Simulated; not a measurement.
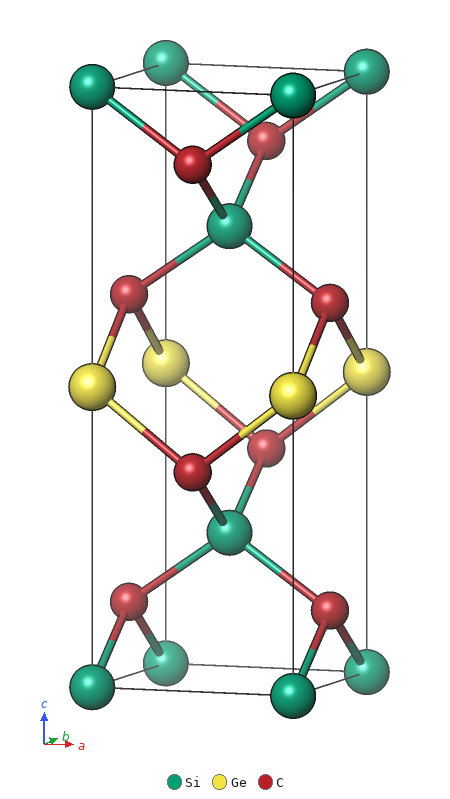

The image is a ball-and-stick drawing of a crystal, viewed slightly off an axis. The edges of the conventional unit cell are marked. Cell: a = 3.14 Å, b = 3.14 Å, c = 8.87 Å, α = 90.00°, β = 90.00°, γ = 90.00°.

Origin of the cell: a structure type filled with these elements by a generator (whether the compound takes this form wasn't checked). Earlier steps of the study may have refined or changed the cell and positions. The program was used for an electronic-structure calculation on it.

> Explain the picture.

This is Si$_{3}$GeC$_{4}$. The lattice is primitive tetragonal and the space group P-4m2 (No. 115). Content of the cell: 3 Si, 1 Ge, 4 C (Z = 1). Si is linked to four C in a tetrahedral arrangement at about 1.9 Å. Ge bonds to four C in a tetrahedral arrangement at about 2.0 Å. C takes two kinds of site: 2g with two Si and two Ge in a tetrahedral arrangement (about 1.9 Å to Si, 2.0 Å to Ge); 2g with four Si in a tetrahedral arrangement at about 1.9 Å. The bonds build a three-dimensional framework.

Theory: DFT PBE, scalar-relativistic, plane waves, PAW. Numerical settings: cutoff 420 eV, the zone sampled with 10×10×4 points, Gaussian smearing of 0.02 eV, no spin polarisation.

> What is the electronic character?

A semiconductor at this level, with a gap of 1.42 eV, indirect.

> How charged are the atoms, by the Bader scheme?

Si +2.74 e; Ge +1.44 e; C -2.73 to -2.10 e.

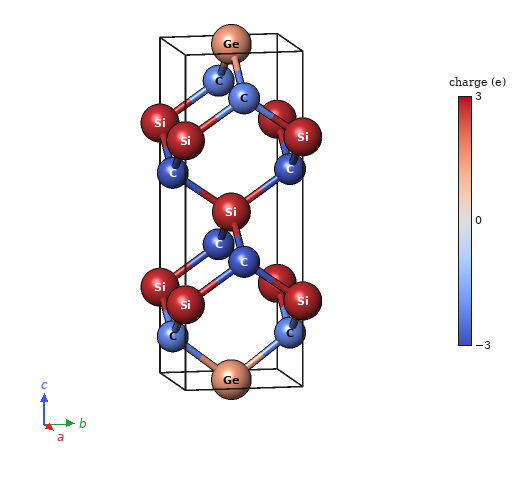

The atoms coloured by those charges. The run's cell of 8 atoms is drawn, so axes and origin can differ from the first picture.

> Can this geometry be taken as optimised?

Yes. All forces vanish to within 0.01 eV/Å. The pressure is 0.0 GPa, close to zero.

Cost: the PBE single point behind this (8 atoms in its input) needed 3.1 min (wall time) on one thread of Arm Neoverse V1, with a peak memory of 0.55 GiB. Launch command: `dft run input.yaml --threads 1 --pin off --max-ram 2560MiB --backend cpu --events-out ev --progress --plain --runs-dir out`. The host was shared with other jobs. The program was a development build.
